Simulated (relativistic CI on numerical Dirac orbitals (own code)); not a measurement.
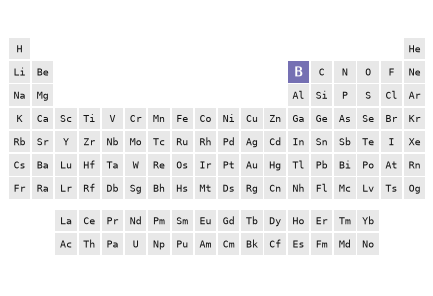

**Figure 1.** The place of boron in the periodic table.

**Relativistic CI calculation, with input and output: B⁺**

- system: B⁺.
- method: Dirac-Coulomb-Breit CI, KLI orbitals optimised for each configuration, model QED (radiative potential, 1s self-energy scaled to tabulated hydrogen-like ionisation energies), numerical settings as typed (relativistic CI on numerical Dirac orbitals, in-house)

### Input
```
atom B  Z=5  charge=1  electrons=4
nucleus A=11  rms_radius_fm=2.4060
hamiltonian dirac-coulomb  breit=on  qed=on  c_scale=1
orbitals kli  potential=per-configuration
slater_scale 1
correlation none
mixing on
grid step=0.0125 r_max=51.4
scf mixing=0.4 start=green max_iterations=2 tolerance=2e-08 node_fill=0.05
configurations
  [He] 2s2
  [He] 2s 2p
  [He] 2p2
  [He] 2s 3s
  [He] 2p 3s
end
```

Launched within a batch (the task file carries these settings):
```bash
python <driver script> task.json out
```

The program writes its results to a structured record and prints no log; tables and figures of this report are taken from that record.

### What the run reported

```
quantity                      value
 outcome              not converged
hardware  1 CPU thread, shared host
```

### What went wrong

This input holds a deliberate fault: iterations. The run did not meet its convergence test, so its last values are not results. To bear in mind: SCF of 1s2 2s2 did not converge.
